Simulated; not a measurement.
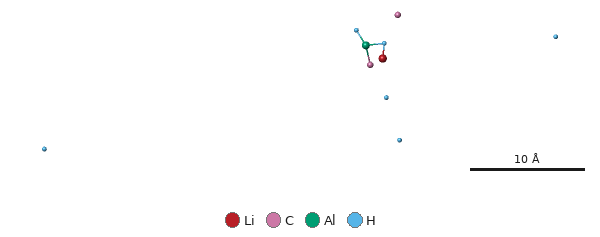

**Figure 1.** The input geometry (ball-and-stick view, seen at a tilt). Sticks mark near contacts. Bond lengths as drawn: Al–C 2.00 Å, Al–H 1.58 to 1.82 Å and H–Li 1.77 Å.

**Run report: C$_{2}$H$_{6}$AlLi, molecular dynamics (part 1 of 4)**

System: C$_{2}$H$_{6}$AlLi.
Method: RKS PBE0-D4/6-31G.

It belongs to a series of runs on one base structure; here: dynamics from the last frame of an earlier run.

**Input file**
```yaml
crystal:
  periodic: [false, false, false]
  atoms:
    - { symbol: Li, position_ang: [-1.030647, 0.425228, -0.102745] }
    - { symbol: C, position_ang: [1.271051, 2.332488, -1.045486] }
    - { symbol: C, position_ang: [-3.40753, -5.307289, 1.11852] }
    - { symbol: Al, position_ang: [1.633435, 0.423243, -0.580892] }
    - { symbol: H, position_ang: [-0.616631, 4.900616, -1.565038] }
    - { symbol: H, position_ang: [-2.324563, 8.512659, -2.051127] }
    - { symbol: H, position_ang: [10.547603, 6.171532, 29.40608] }
    - { symbol: H, position_ang: [-9.591765, -1.938633, -12.736545] }
    - { symbol: H, position_ang: [2.848855, -0.573571, -0.451836] }
    - { symbol: H, position_ang: [0.100331, -0.249573, -1.286261] }
basis:
  gaussian: { orbitals: "6-31G" }
hamiltonian:
  xc: pbe0
  dispersion: d4
md:
  timestep: 0.5
  n_steps: 100
  ensemble: nve_milne
  temperature: 1000.0
  initial_velocities: maxwell_boltzmann
  seed: 670289
```

Hardware: 1 thread of Intel Xeon (Granite Rapids), 12 GiB of memory available, shared host.

Launch command:
```bash
dft run input.yaml --threads 1 --pin off --max-ram 2048MiB --backend cpu --events-out ev --progress --plain --runs-dir out
```

**Output**
```
Engine: dft, x86_64-unknown-linux-gnu
Functional definition: PBE0
  parameter a = 0.25
  parameter kappa = 0.804
  parameter beta = 0.06672455060314922
  exchange = (1 - a)*pbe_x(kappa = kappa, mu = beta*pi^2/3) + a*exact_x
  correlation = pbe_c(beta = beta)
759 factors; integrals over basis functions are off by at most 1.3e-4 eV
mean field evaluation 1: about -8862.2536 eV, gradient 8.8e1 eV
mean field evaluation 2: about -8016.3564 eV, gradient 1.7e2 eV
mean field evaluation 4: about -8768.2427 eV, gradient 1.5e2 eV
mean field evaluation 8: about -8921.4026 eV, gradient 6.2e0 eV
mean field evaluation 16: about -8932.8206 eV, gradient 4.1e-2 eV
mean field evaluation 32: about -8932.8209 eV, gradient 1.9e-6 eV
mean field evaluation 64: about -8932.8162 eV, gradient 1.5e-1 eV
mean field -8932.82085344 eV, -328.2751114804 hartree, gradient 6.6e-8 eV, S^2 0.000000; 6 other end points of the search recorded, 0 dependent functions left out
the calculation of the forces begins
reference -8932.82093103 eV, -328.2751143320 hartree; 17, 17 occupied and 35, 35 virtual orbitals, 759 factors
md step     0: t =     0.00 fs  T =  1000.0 K  F+E_penalty+E_count = -8932.88918281 eV  E_kin = 1.034080 eV  conserved = -8931.85510282 eV  (318 SCF iters)
these checks for a lower state are left out or cut short: starts, cluster_reference, orbital_swaps, neighbouring_geometries, increment
759 factors; integrals over basis functions are off by at most 1.3e-4 eV
mean field -8932.83099516 eV, -328.2754841818 hartree, gradient 1.5e-7 eV, S^2 0.000000; 0 other end points of the search recorded, 0 dependent functions left out
the calculation of the forces begins
reference -8932.83107283 eV, -328.2754870361 hartree; 17, 17 occupied and 35, 35 virtual orbitals, 759 factors
md step     1: t =     0.50 fs  T =  1009.7 K  F+E_penalty+E_count = -8932.89924858 eV  E_kin = 1.044162 eV  conserved = -8931.85508697 eV  (141 SCF iters, 5 dispersion substeps)
[... from here on the SCF iterations and repeated set-up lines of each step are left out, up to the last step ...]
md step     2: t =     1.00 fs  T =  1008.6 K  F+E_penalty+E_count = -8932.89812453 eV  E_kin = 1.042943 eV  conserved = -8931.85518185 eV  (142 SCF iters, 5 dispersion substeps)
md step     3: t =     1.50 fs  T =   997.8 K  F+E_penalty+E_count = -8932.88694685 eV  E_kin = 1.031753 eV  conserved = -8931.85519353 eV  (141 SCF iters, 5 dispersion substeps)
md step     4: t =     2.00 fs  T =   978.9 K  F+E_penalty+E_count = -8932.86749040 eV  E_kin = 1.012309 eV  conserved = -8931.85518113 eV  (139 SCF iters, 5 dispersion substeps)
md step     5: t =     2.50 fs  T =   954.2 K  F+E_penalty+E_count = -8932.84185831 eV  E_kin = 0.986678 eV  conserved = -8931.85518048 eV  (141 SCF iters, 5 dispersion substeps)
md step     6: t =     3.00 fs  T =   925.5 K  F+E_penalty+E_count = -8932.81219882 eV  E_kin = 0.957007 eV  conserved = -8931.85519219 eV  (139 SCF iters, 5 dispersion substeps)
md step     7: t =     3.50 fs  T =   894.8 K  F+E_penalty+E_count = -8932.78051455 eV  E_kin = 0.925332 eV  conserved = -8931.85518275 eV  (138 SCF iters, 5 dispersion substeps)
md step     8: t =     4.00 fs  T =   863.9 K  F+E_penalty+E_count = -8932.74856883 eV  E_kin = 0.893387 eV  conserved = -8931.85518226 eV  (138 SCF iters, 5 dispersion substeps)
md step     9: t =     4.50 fs  T =   834.2 K  F+E_penalty+E_count = -8932.71784135 eV  E_kin = 0.862652 eV  conserved = -8931.85518941 eV  (138 SCF iters, 5 dispersion substeps)
md step    10: t =     5.00 fs  T =   806.8 K  F+E_penalty+E_count = -8932.68952247 eV  E_kin = 0.834338 eV  conserved = -8931.85518457 eV  (140 SCF iters, 5 dispersion substeps)
md step    11: t =     5.50 fs  T =   782.7 K  F+E_penalty+E_count = -8932.66454517 eV  E_kin = 0.809361 eV  conserved = -8931.85518453 eV  (138 SCF iters, 5 dispersion substeps)
md step    12: t =     6.00 fs  T =   762.4 K  F+E_penalty+E_count = -8932.64360619 eV  E_kin = 0.788420 eV  conserved = -8931.85518639 eV  (138 SCF iters, 5 dispersion substeps)
md step    13: t =     6.50 fs  T =   746.6 K  F+E_penalty+E_count = -8932.62718116 eV  E_kin = 0.771995 eV  conserved = -8931.85518657 eV  (138 SCF iters, 5 dispersion substeps)
md step    14: t =     7.00 fs  T =   735.3 K  F+E_penalty+E_count = -8932.61553699 eV  E_kin = 0.760351 eV  conserved = -8931.85518648 eV  (143 SCF iters, 5 dispersion substeps)
md step    15: t =     7.50 fs  T =   728.7 K  F+E_penalty+E_count = -8932.60870874 eV  E_kin = 0.753525 eV  conserved = -8931.85518332 eV  (140 SCF iters, 5 dispersion substeps)
md step    16: t =     8.00 fs  T =   726.5 K  F+E_penalty+E_count = -8932.60645814 eV  E_kin = 0.751269 eV  conserved = -8931.85518870 eV  (141 SCF iters, 5 dispersion substeps)
md step    17: t =     8.50 fs  T =   728.2 K  F+E_penalty+E_count = -8932.60823659 eV  E_kin = 0.753048 eV  conserved = -8931.85518891 eV  (141 SCF iters, 5 dispersion substeps)
md step    18: t =     9.00 fs  T =   733.0 K  F+E_penalty+E_count = -8932.61314540 eV  E_kin = 0.757964 eV  conserved = -8931.85518161 eV  (143 SCF iters, 5 dispersion substeps)
md step    19: t =     9.50 fs  T =   739.5 K  F+E_penalty+E_count = -8932.61993667 eV  E_kin = 0.764746 eV  conserved = -8931.85519082 eV  (144 SCF iters, 5 dispersion substeps)
md step    20: t =    10.00 fs  T =   746.5 K  F+E_penalty+E_count = -8932.62710388 eV  E_kin = 0.771912 eV  conserved = -8931.85519140 eV  (148 SCF iters, 5 dispersion substeps)
md step    21: t =    10.50 fs  T =   752.3 K  F+E_penalty+E_count = -8932.63307741 eV  E_kin = 0.777896 eV  conserved = -8931.85518161 eV  (153 SCF iters, 5 dispersion substeps)
md step    22: t =    11.00 fs  T =   755.6 K  F+E_penalty+E_count = -8932.63656582 eV  E_kin = 0.781373 eV  conserved = -8931.85519321 eV  (153 SCF iters, 5 dispersion substeps)
md step    23: t =    11.50 fs  T =   756.1 K  F+E_penalty+E_count = -8932.63701221 eV  E_kin = 0.781818 eV  conserved = -8931.85519405 eV  (141 SCF iters, 5 dispersion substeps)
md step    24: t =    12.00 fs  T =   754.2 K  F+E_penalty+E_count = -8932.63506297 eV  E_kin = 0.779878 eV  conserved = -8931.85518524 eV  (154 SCF iters, 5 dispersion substeps)
md step    25: t =    12.50 fs  T =   752.1 K  F+E_penalty+E_count = -8932.63289255 eV  E_kin = 0.777695 eV  conserved = -8931.85519741 eV  (143 SCF iters, 5 dispersion substeps)
md step    26: t =    13.00 fs  T =   753.3 K  F+E_penalty+E_count = -8932.63415939 eV  E_kin = 0.778959 eV  conserved = -8931.85520001 eV  (146 SCF iters, 5 dispersion substeps)
md step    27: t =    13.50 fs  T =   762.3 K  F+E_penalty+E_count = -8932.64344156 eV  E_kin = 0.788246 eV  conserved = -8931.85519569 eV  (147 SCF iters, 5 dispersion substeps)
md step    28: t =    14.00 fs  T =   783.3 K  F+E_penalty+E_count = -8932.66516376 eV  E_kin = 0.809961 eV  conserved = -8931.85520285 eV  (148 SCF iters, 5 dispersion substeps)
md step    29: t =    14.50 fs  T =   819.2 K  F+E_penalty+E_count = -8932.70227060 eV  E_kin = 0.847067 eV  conserved = -8931.85520396 eV  (146 SCF iters, 5 dispersion substeps)
md step    30: t =    15.00 fs  T =   870.3 K  F+E_penalty+E_count = -8932.75517624 eV  E_kin = 0.899974 eV  conserved = -8931.85520265 eV  (143 SCF iters, 5 dispersion substeps)
md step    31: t =    15.50 fs  T =   934.4 K  F+E_penalty+E_count = -8932.82143590 eV  E_kin = 0.966237 eV  conserved = -8931.85519874 eV  (145 SCF iters, 5 dispersion substeps)
md step    32: t =    16.00 fs  T =  1006.8 K  F+E_penalty+E_count = -8932.89628979 eV  E_kin = 1.041094 eV  conserved = -8931.85519598 eV  (143 SCF iters, 5 dispersion substeps)
md step    33: t =    16.50 fs  T =  1081.8 K  F+E_penalty+E_count = -8932.97389321 eV  E_kin = 1.118696 eV  conserved = -8931.85519688 eV  (143 SCF iters, 5 dispersion substeps)
md step    34: t =    17.00 fs  T =  1154.2 K  F+E_penalty+E_count = -8933.04871510 eV  E_kin = 1.193529 eV  conserved = -8931.85518591 eV  (141 SCF iters, 5 dispersion substeps)
md step    35: t =    17.50 fs  T =  1219.9 K  F+E_penalty+E_count = -8933.11662852 eV  E_kin = 1.261444 eV  conserved = -8931.85518494 eV  (145 SCF iters, 5 dispersion substeps)
md step    36: t =    18.00 fs  T =  1276.8 K  F+E_penalty+E_count = -8933.17547629 eV  E_kin = 1.320285 eV  conserved = -8931.85519140 eV  (140 SCF iters, 5 dispersion substeps)
md step    37: t =    18.50 fs  T =  1324.8 K  F+E_penalty+E_count = -8933.22511641 eV  E_kin = 1.369935 eV  conserved = -8931.85518164 eV  (91 SCF iters, 5 dispersion substeps)
md step    38: t =    19.00 fs  T =  1365.4 K  F+E_penalty+E_count = -8933.26712191 eV  E_kin = 1.411939 eV  conserved = -8931.85518301 eV  (89 SCF iters, 5 dispersion substeps)
md step    39: t =    19.50 fs  T =  1401.4 K  F+E_penalty+E_count = -8933.30433884 eV  E_kin = 1.449149 eV  conserved = -8931.85518995 eV  (89 SCF iters, 5 dispersion substeps)
md step    40: t =    20.00 fs  T =  1436.3 K  F+E_penalty+E_count = -8933.34045239 eV  E_kin = 1.485270 eV  conserved = -8931.85518226 eV  (142 SCF iters, 5 dispersion substeps)
md step    41: t =    20.50 fs  T =  1474.2 K  F+E_penalty+E_count = -8933.37966152 eV  E_kin = 1.524478 eV  conserved = -8931.85518315 eV  (147 SCF iters, 5 dispersion substeps)
md step    42: t =    21.00 fs  T =  1519.5 K  F+E_penalty+E_count = -8933.42647263 eV  E_kin = 1.571286 eV  conserved = -8931.85518674 eV  (147 SCF iters, 5 dispersion substeps)
md step    43: t =    21.50 fs  T =  1576.7 K  F+E_penalty+E_count = -8933.48559189 eV  E_kin = 1.630410 eV  conserved = -8931.85518205 eV  (96 SCF iters, 5 dispersion substeps)
md step    44: t =    22.00 fs  T =  1650.5 K  F+E_penalty+E_count = -8933.56190416 eV  E_kin = 1.706722 eV  conserved = -8931.85518248 eV  (97 SCF iters, 5 dispersion substeps)
md step    45: t =    22.50 fs  T =  1745.8 K  F+E_penalty+E_count = -8933.66047561 eV  E_kin = 1.805293 eV  conserved = -8931.85518306 eV  (720 SCF iters, 5 dispersion substeps)
md step    46: t =    23.00 fs  T =  1867.7 K  F+E_penalty+E_count = -8933.78656721 eV  E_kin = 1.931383 eV  conserved = -8931.85518453 eV  (226 SCF iters, 5 dispersion substeps)
md step    47: t =    23.50 fs  T =  2021.6 K  F+E_penalty+E_count = -8933.94566315 eV  E_kin = 2.090477 eV  conserved = -8931.85518592 eV  (175 SCF iters, 5 dispersion substeps)
md step    48: t =    24.00 fs  T =  2212.9 K  F+E_penalty+E_count = -8934.14347474 eV  E_kin = 2.288292 eV  conserved = -8931.85518318 eV  (216 SCF iters, 5 dispersion substeps)
md step    49: t =    24.50 fs  T =  2447.3 K  F+E_penalty+E_count = -8934.38592579 eV  E_kin = 2.530736 eV  conserved = -8931.85518953 eV  (289 SCF iters, 5 dispersion substeps)
md step    50: t =    25.00 fs  T =  2730.9 K  F+E_penalty+E_count = -8934.67910947 eV  E_kin = 2.823918 eV  conserved = -8931.85519182 eV  (289 SCF iters, 7 dispersion substeps)
md step    51: t =    25.50 fs  T =  3069.2 K  F+E_penalty+E_count = -8935.02901746 eV  E_kin = 3.173838 eV  conserved = -8931.85517946 eV  (287 SCF iters, 7 dispersion substeps)
md step    52: t =    26.00 fs  T =  3467.3 K  F+E_penalty+E_count = -8935.44068139 eV  E_kin = 3.585490 eV  conserved = -8931.85519098 eV  (220 SCF iters, 7 dispersion substeps)
md step    53: t =    26.50 fs  T =  3926.8 K  F+E_penalty+E_count = -8935.91578855 eV  E_kin = 4.060598 eV  conserved = -8931.85519068 eV  (275 SCF iters, 7 dispersion substeps)
md step    54: t =    27.00 fs  T =  4439.4 K  F+E_penalty+E_count = -8936.44590049 eV  E_kin = 4.590720 eV  conserved = -8931.85518088 eV  (279 SCF iters, 7 dispersion substeps)
md step    55: t =    27.50 fs  T =  4965.7 K  F+E_penalty+E_count = -8936.99333338 eV  E_kin = 5.134941 eV  conserved = -8931.85657763 eV  (323 SCF iters, 7 dispersion substeps)
md step    56: t =    28.00 fs  T =  5426.7 K  F+E_penalty+E_count = -8937.46670485 eV  E_kin = 5.611624 eV  conserved = -8931.85326586 eV  (286 SCF iters, 7 dispersion substeps)
md step    57: t =    28.50 fs  T =  5584.5 K  F+E_penalty+E_count = -8937.63301761 eV  E_kin = 5.774773 eV  conserved = -8931.85643022 eV  (288 SCF iters, 7 dispersion substeps)
md step    58: t =    29.00 fs  T =  5067.5 K  F+E_penalty+E_count = -8937.09447233 eV  E_kin = 5.240244 eV  conserved = -8931.85241381 eV  (291 SCF iters, 7 dispersion substeps)
md step    59: t =    29.50 fs  T =  3686.8 K  F+E_penalty+E_count = -8935.67384231 eV  E_kin = 3.812492 eV  conserved = -8931.85953582 eV  (289 SCF iters, 7 dispersion substeps)
md step    60: t =    30.00 fs  T =  2489.6 K  F+E_penalty+E_count = -8934.47592379 eV  E_kin = 2.574493 eV  conserved = -8931.89961658 eV  (233 SCF iters, 7 dispersion substeps)
md step    61: t =    30.50 fs  T =  3006.4 K  F+E_penalty+E_count = -8934.98721190 eV  E_kin = 3.108893 eV  conserved = -8931.87650445 eV  (176 SCF iters, 7 dispersion substeps)
md step    62: t =    31.00 fs  T =  4280.2 K  F+E_penalty+E_count = -8936.35770238 eV  E_kin = 4.426033 eV  conserved = -8931.92985481 eV  (274 SCF iters, 7 dispersion substeps)
md step    63: t =    31.50 fs  T =  5170.6 K  F+E_penalty+E_count = -8937.19099911 eV  E_kin = 5.346803 eV  conserved = -8931.84238193 eV  (280 SCF iters, 7 dispersion substeps)
md step    64: t =    32.00 fs  T =  5309.8 K  F+E_penalty+E_count = -8937.25510325 eV  E_kin = 5.490772 eV  conserved = -8931.76251676 eV  (269 SCF iters, 7 dispersion substeps)
md step    65: t =    32.50 fs  T =  4837.7 K  F+E_penalty+E_count = -8936.94406896 eV  E_kin = 5.002523 eV  conserved = -8931.93973159 eV  (272 SCF iters, 9 dispersion substeps)
md step    66: t =    33.00 fs  T =  4507.9 K  F+E_penalty+E_count = -8936.52879156 eV  E_kin = 4.661522 eV  conserved = -8931.86545500 eV  (281 SCF iters, 9 dispersion substeps)
md step    67: t =    33.50 fs  T =  4188.7 K  F+E_penalty+E_count = -8936.11499563 eV  E_kin = 4.331476 eV  conserved = -8931.78170487 eV  (235 SCF iters, 9 dispersion substeps)
md step    68: t =    34.00 fs  T =  3717.7 K  F+E_penalty+E_count = -8935.76472253 eV  E_kin = 3.844405 eV  conserved = -8931.91850324 eV  (300 SCF iters, 9 dispersion substeps)
md step    69: t =    34.50 fs  T =  3478.9 K  F+E_penalty+E_count = -8935.46606636 eV  E_kin = 3.597467 eV  conserved = -8931.86678444 eV  (294 SCF iters, 9 dispersion substeps)
md step    70: t =    35.00 fs  T =  3301.2 K  F+E_penalty+E_count = -8935.21470047 eV  E_kin = 3.413755 eV  conserved = -8931.79913116 eV  (236 SCF iters, 9 dispersion substeps)
md step    71: t =    35.50 fs  T =  3011.1 K  F+E_penalty+E_count = -8935.01543652 eV  E_kin = 3.113704 eV  conserved = -8931.89991780 eV  (293 SCF iters, 9 dispersion substeps)
md step    72: t =    36.00 fs  T =  2873.0 K  F+E_penalty+E_count = -8934.84082456 eV  E_kin = 2.970945 eV  conserved = -8931.86806499 eV  (314 SCF iters, 9 dispersion substeps)
md step    73: t =    36.50 fs  T =  2774.0 K  F+E_penalty+E_count = -8934.68440786 eV  E_kin = 2.868570 eV  conserved = -8931.81402354 eV  (326 SCF iters, 9 dispersion substeps)
md step    74: t =    37.00 fs  T =  2578.2 K  F+E_penalty+E_count = -8934.55274511 eV  E_kin = 2.666056 eV  conserved = -8931.88487505 eV  (318 SCF iters, 9 dispersion substeps)
md step    75: t =    37.50 fs  T =  2472.4 K  F+E_penalty+E_count = -8934.42746902 eV  E_kin = 2.556697 eV  conserved = -8931.86895761 eV  (355 SCF iters, 9 dispersion substeps)
md step    76: t =    38.00 fs  T =  2397.5 K  F+E_penalty+E_count = -8934.30755328 eV  E_kin = 2.479222 eV  conserved = -8931.82651651 eV  (272 SCF iters, 9 dispersion substeps)
md step    77: t =    38.50 fs  T =  2252.1 K  F+E_penalty+E_count = -8934.20291839 eV  E_kin = 2.328824 eV  conserved = -8931.87228020 eV  (262 SCF iters, 9 dispersion substeps)
md step    78: t =    39.00 fs  T =  2156.4 K  F+E_penalty+E_count = -8934.10134829 eV  E_kin = 2.229893 eV  conserved = -8931.86964052 eV  (262 SCF iters, 9 dispersion substeps)
md step    79: t =    39.50 fs  T =  2093.8 K  F+E_penalty+E_count = -8934.00434822 eV  E_kin = 2.165194 eV  conserved = -8931.83733961 eV  (272 SCF iters, 9 dispersion substeps)
md step    80: t =    40.00 fs  T =  1991.7 K  F+E_penalty+E_count = -8933.92269809 eV  E_kin = 2.059618 eV  conserved = -8931.86126514 eV  (285 SCF iters, 9 dispersion substeps)
md step    81: t =    40.50 fs  T =  1909.9 K  F+E_penalty+E_count = -8933.84723685 eV  E_kin = 1.974981 eV  conserved = -8931.87036052 eV  (405 SCF iters, 9 dispersion substeps)
md step    82: t =    41.00 fs  T =  1867.2 K  F+E_penalty+E_count = -8933.77972124 eV  E_kin = 1.930876 eV  conserved = -8931.84694995 eV  (409 SCF iters, 9 dispersion substeps)
md step    83: t =    41.50 fs  T =  1815.2 K  F+E_penalty+E_count = -8933.73034864 eV  E_kin = 1.877031 eV  conserved = -8931.85142282 eV  (327 SCF iters, 9 dispersion substeps)
md step    84: t =    42.00 fs  T =  1757.9 K  F+E_penalty+E_count = -8933.69042808 eV  E_kin = 1.817801 eV  conserved = -8931.87073176 eV  (347 SCF iters, 9 dispersion substeps)
md step    85: t =    42.50 fs  T =  1744.0 K  F+E_penalty+E_count = -8933.66147600 eV  E_kin = 1.803462 eV  conserved = -8931.85611822 eV  (392 SCF iters, 9 dispersion substeps)
md step    86: t =    43.00 fs  T =  1749.7 K  F+E_penalty+E_count = -8933.65316556 eV  E_kin = 1.809330 eV  conserved = -8931.84194053 eV  (373 SCF iters, 9 dispersion substeps)
md step    87: t =    43.50 fs  T =  1724.6 K  F+E_penalty+E_count = -8933.65649931 eV  E_kin = 1.783418 eV  conserved = -8931.87118625 eV  (396 SCF iters, 9 dispersion substeps)
md step    88: t =    44.00 fs  T =  1745.0 K  F+E_penalty+E_count = -8933.67147063 eV  E_kin = 1.804490 eV  conserved = -8931.86508488 eV  (424 SCF iters, 9 dispersion substeps)
md step    89: t =    44.50 fs  T =  1809.7 K  F+E_penalty+E_count = -8933.70585932 eV  E_kin = 1.871382 eV  conserved = -8931.83258224 eV  (421 SCF iters, 9 dispersion substeps)
md step    90: t =    45.00 fs  T =  1813.9 K  F+E_penalty+E_count = -8933.74912076 eV  E_kin = 1.875667 eV  conserved = -8931.87155837 eV  (410 SCF iters, 9 dispersion substeps)
md step    91: t =    45.50 fs  T =  1861.1 K  F+E_penalty+E_count = -8933.80054866 eV  E_kin = 1.924487 eV  conserved = -8931.87416590 eV  (357 SCF iters, 9 dispersion substeps)
md step    92: t =    46.00 fs  T =  1976.3 K  F+E_penalty+E_count = -8933.86856168 eV  E_kin = 2.043628 eV  conserved = -8931.82303830 eV  (336 SCF iters, 9 dispersion substeps)
md step    93: t =    46.50 fs  T =  2000.9 K  F+E_penalty+E_count = -8933.94281200 eV  E_kin = 2.069089 eV  conserved = -8931.87182745 eV  (360 SCF iters, 9 dispersion substeps)
md step    94: t =    47.00 fs  T =  2067.0 K  F+E_penalty+E_count = -8934.02300100 eV  E_kin = 2.137394 eV  conserved = -8931.88371216 eV  (706 SCF iters, 9 dispersion substeps)
md step    95: t =    47.50 fs  T =  2228.6 K  F+E_penalty+E_count = -8934.11962960 eV  E_kin = 2.304594 eV  conserved = -8931.81313990 eV  (150 SCF iters, 9 dispersion substeps)
md step    96: t =    48.00 fs  T =  2273.6 K  F+E_penalty+E_count = -8934.22489352 eV  E_kin = 2.351050 eV  conserved = -8931.87194853 eV  (161 SCF iters, 9 dispersion substeps)
md step    97: t =    48.50 fs  T =  2365.9 K  F+E_penalty+E_count = -8934.34240526 eV  E_kin = 2.446572 eV  conserved = -8931.89393799 eV  (221 SCF iters, 7 dispersion substeps)
md step    98: t =    49.00 fs  T =  2595.3 K  F+E_penalty+E_count = -8934.48837895 eV  E_kin = 2.683734 eV  conserved = -8931.80274993 eV  (185 SCF iters, 7 dispersion substeps)
md step    99: t =    49.50 fs  T =  2693.7 K  F+E_penalty+E_count = -8934.65906581 eV  E_kin = 2.785450 eV  conserved = -8931.87172063 eV  (207 SCF iters, 7 dispersion substeps)
these checks for a lower state are left out or cut short: starts, cluster_reference, orbital_swaps, neighbouring_geometries, increment
759 factors; integrals over basis functions are off by at most 2.8e-4 eV
mean field evaluation 2912: about -8934.7683 eV, gradient 2.0e-4 eV
mean field -8934.76825296 eV, -328.3466770927 hartree, gradient 6.6e-9 eV, S^2 0.000000; 0 other end points of the search recorded, 0 dependent functions left out
the calculation of the forces begins
reference -8934.76832873 eV, -328.3466798774 hartree; 17, 17 occupied and 35, 35 virtual orbitals, 759 factors
759 factors; integrals over basis functions are off by at most 2.8e-4 eV
mean field evaluation 2944: about -8929.6594 eV, gradient 2.5e1 eV
mean field evaluation 2976: about -8934.7626 eV, gradient 2.6e-2 eV
mean field evaluation 3008: about -8934.7626 eV, gradient 1.8e-2 eV
mean field evaluation 3040: about -8934.7483 eV, gradient 8.1e-1 eV
mean field -8934.76825296 eV, -328.3466770927 hartree, gradient 6.6e-9 eV, S^2 0.000000; 7 other end points of the search recorded, 0 dependent functions left out
the calculation of the forces begins
reference -8934.76832873 eV, -328.3466798774 hartree; 17, 17 occupied and 35, 35 virtual orbitals, 759 factors
md step   100: t =    50.00 fs  T =  2855.8 K  F+E_penalty+E_count = -8934.86000806 eV  E_kin = 2.953104 eV  conserved = -8931.90500863 eV  (642 SCF iters, 7 dispersion substeps)
```

Cost: the PBE0-D4/6-31G dynamics run behind this (10 atoms in its input) took 7.6 min of wall time on one thread of Intel Xeon 6975P-C (Granite Rapids). The machine was shared with other jobs. The program was a development build.
